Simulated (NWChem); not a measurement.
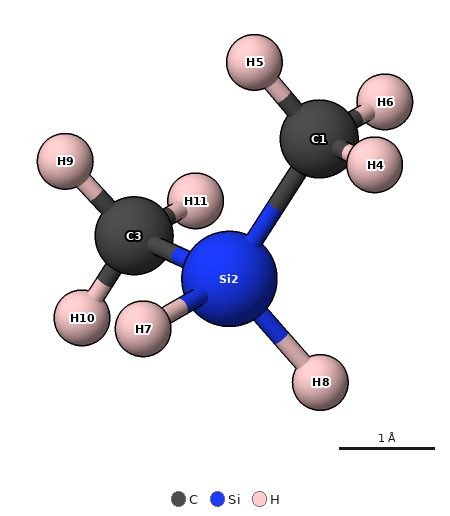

**Figure 1.** The structure as given in the input (ball-and-stick view, seen at a tilt; atoms are numbered from 1 in the order of the input). Bond lengths as drawn: C–H 1.09 Å, C–Si 1.87 Å and H–Si 1.49 Å.

Single-point calculation, with input and output: C₂H₈Si (charge +1) (part 1 of 2)

System: C₂H₈Si, charge +1, multiplicity 2.
Method: M06-L/def2-SVP, UKS (NWChem 7.3.0).

The run did not end well. The geometry is that of the parent species in another charge or spin state. The geometry comes from this level: PBE0-D4/def2-TZVP.

**Output**
```
Northwest Computational Chemistry Package (NWChem) 7.3.0
             --------------------------------------------------------

           Job information
           ---------------

    nwchem branch   = 7.3.0
    use scalapack   = T
    input           = job.nw
    prefix          = job.
    data base       = ./job.db
    status          = startup
    nproc           =        1

           Memory information
           ------------------

    heap     =     72089596 doubles =      550.0 Mbytes
    stack    =     72089601 doubles =      550.0 Mbytes
    global   =    144179200 doubles =     1100.0 Mbytes (distinct from heap & stack)
    total    =    288358397 doubles =     2200.0 Mbytes
    verify   = yes
    hardfail = no

           Directory information
           ---------------------

  0 permanent = .
  0 scratch   = .

                                NWChem Input Module
                                -------------------

                                      C2H8Si
                                      ------

 Scaling coordinates for geometry "geometry" by  1.889725989
 (inverse scale =  0.529177249)

                             Geometry "geometry" -> ""
                             -------------------------

 Output coordinates in angstroms (scale by  1.889725989 to convert to a.u.)

  No.       Tag          Charge          X              Y              Z
 ---- ---------------- ---------- -------------- -------------- --------------
    1 C                    6.0000    -1.05020000     0.96720000    -0.66120000
    2 Si                  14.0000    -0.30920000    -0.65320000    -0.08760000
    3 C                    6.0000     1.34660000    -0.39230000     0.74570000
    4 H                    1.0000    -2.01580000     0.80690000    -1.14610000
    5 H                    1.0000    -0.39170000     1.46460000    -1.37780000
    6 H                    1.0000    -1.20490000     1.64490000     0.18210000
    7 H                    1.0000    -0.13990000    -1.56420000    -1.25610000
    8 H                    1.0000    -1.24510000    -1.31930000     0.86330000
    9 H                    1.0000     2.05820000     0.07520000     0.06040000
   10 H                    1.0000     1.77260000    -1.34200000     1.07740000
   11 H                    1.0000     1.24480000     0.25520000     1.62030000

      Atomic Mass
      -----------

      C                 12.000000
      Si                27.976930
      H                  1.007825

 Effective nuclear repulsion energy (a.u.)     114.1585124896

            Nuclear Dipole moment (a.u.)
            ----------------------------
        X                 Y               Z
 ---------------- ---------------- ----------------
    -4.6717805890   -10.7224942318    -1.3150603155

            XYZ format geometry
            -------------------
    11
 geometry
 C                    -1.05020000     0.96720000    -0.66120000
 Si                   -0.30920000    -0.65320000    -0.08760000
 C                     1.34660000    -0.39230000     0.74570000
 H                    -2.01580000     0.80690000    -1.14610000
 H                    -0.39170000     1.46460000    -1.37780000
 H                    -1.20490000     1.64490000     0.18210000
 H                    -0.13990000    -1.56420000    -1.25610000
 H                    -1.24510000    -1.31930000     0.86330000
 H                     2.05820000     0.07520000     0.06040000
 H                     1.77260000    -1.34200000     1.07740000
 H                     1.24480000     0.25520000     1.62030000

 ==============================================================================
                                internuclear distances
 ------------------------------------------------------------------------------
       center one      |      center two      | atomic units |  angstroms
 ------------------------------------------------------------------------------
    2 Si               |   1 C                |     3.53727  |     1.87184
    3 C                |   2 Si               |     3.53744  |     1.87193
    4 H                |   1 C                |     2.06422  |     1.09234
    5 H                |   1 C                |     2.06538  |     1.09295
    6 H                |   1 C                |     2.06522  |     1.09287
    7 H                |   2 Si               |     2.81815  |     1.49130
    8 H                |   2 Si               |     2.81804  |     1.49124
    9 H                |   3 C                |     2.06540  |     1.09296
   10 H                |   3 C                |     2.06442  |     1.09244
   11 H                |   3 C                |     2.06538  |     1.09295
 ------------------------------------------------------------------------------
                         number of included internuclear distances:         10
 ==============================================================================

 ==============================================================================
                                 internuclear angles
 ------------------------------------------------------------------------------
        center 1       |       center 2       |       center 3       |  degrees
 ------------------------------------------------------------------------------
    2 Si               |   1 C                |   4 H                |   111.03
    2 Si               |   1 C                |   5 H                |   110.88
    2 Si               |   1 C                |   6 H                |   110.88
    4 H                |   1 C                |   5 H                |   107.96
    4 H                |   1 C                |   6 H                |   107.96
    5 H                |   1 C                |   6 H                |   108.00
    1 C                |   2 Si               |   3 C                |   111.46
    1 C                |   2 Si               |   7 H                |   109.49
    1 C                |   2 Si               |   8 H                |   109.49
    3 C                |   2 Si               |   7 H                |   109.48
    3 C                |   2 Si               |   8 H                |   109.48
    7 H                |   2 Si               |   8 H                |   107.34
    2 Si               |   3 C                |   9 H                |   110.88
    2 Si               |   3 C                |  10 H                |   111.03
    2 Si               |   3 C                |  11 H                |   110.88
    9 H                |   3 C                |  10 H                |   107.96
    9 H                |   3 C                |  11 H                |   108.00
   10 H                |   3 C                |  11 H                |   107.96
 ------------------------------------------------------------------------------
                            number of included internuclear angles:         18
 ==============================================================================

                      Basis "ao basis" -> "" (spherical)
                      -----
  [basis functions not shown]

 Summary of "ao basis" -> "" (spherical)
 ------------------------------------------------------------------------------
       Tag                 Description            Shells   Functions and Types
 ---------------- ------------------------------  ------  ---------------------
 C                          def2-SVP                 6       14   3s2p1d
 Si                         def2-SVP                 8       18   4s3p1d
 H                          def2-SVP                 3        5   2s1p

                                 NWChem DFT Module
                                 -----------------

                                      C2H8Si

 Summary of "ao basis" -> "ao basis" (spherical)
 ------------------------------------------------------------------------------
       Tag                 Description            Shells   Functions and Types
 ---------------- ------------------------------  ------  ---------------------
 C                          def2-SVP                 6       14   3s2p1d
 Si                         def2-SVP                 8       18   4s3p1d
 H                          def2-SVP                 3        5   2s1p

  Caching 1-el integrals
  itol2e modified to match energy
  convergence criterion.
  tol_rho modified to match energy
  convergence criterion.

            General Information
            -------------------
          SCF calculation type: DFT
          Wavefunction type:  spin polarized.
          No. of atoms     :    11
          No. of electrons :    33
           Alpha electrons :    17
            Beta electrons :    16
          Charge           :     1
          Spin multiplicity:     2
          Use of symmetry is: off; symmetry adaption is: off
          Maximum number of iterations: 100
          AO basis - number of functions:    86
                     number of shells:    44
          Convergence on energy requested:  1.00D-08
          Convergence on density requested:  1.00D-05
          Convergence on gradient requested:  5.00D-04

              XC Information
              --------------
                        M06-L Method XC Functional
                         M06-L Exchange Functional  1.000
                       M06-L Correlation Potential  1.000

             Grid Information
             ----------------
          Grid used for XC integration:  xfine
          Radial quadrature: Mura-Knowles
          Angular quadrature: Lebedev.
          Tag              B.-S. Rad. Rad. Pts. Rad. Cut. Ang. Pts.
          ---              ---------- --------- --------- ---------
          C                   0.70      100          11.0      1454
          Si                  1.10      125           9.0      1454
          H                   0.35      100          13.0      1202
          Grid pruning is: on
          Number of quadrature shells:  1125
          Spatial weights used:  Erf1

          Convergence Information
          -----------------------
          Convergence aids based upon iterative change in
          total energy or number of iterations.
          Levelshifting, if invoked, occurs when the
          HOMO/LUMO gap drops below (HL_TOL):  1.00D-02
          DIIS, if invoked, will attempt to extrapolate
          using up to (NFOCK): 10 stored Fock matrices.
```

Timing: the NWChem run behind this (11 atoms in its input) was stopped at its time limit after 8.5 min of wall time on one thread of Intel Xeon Platinum 8488C (Sapphire Rapids). Launch command: `nwchem job.nw > job.out`. The host was shared, so the time is rough.
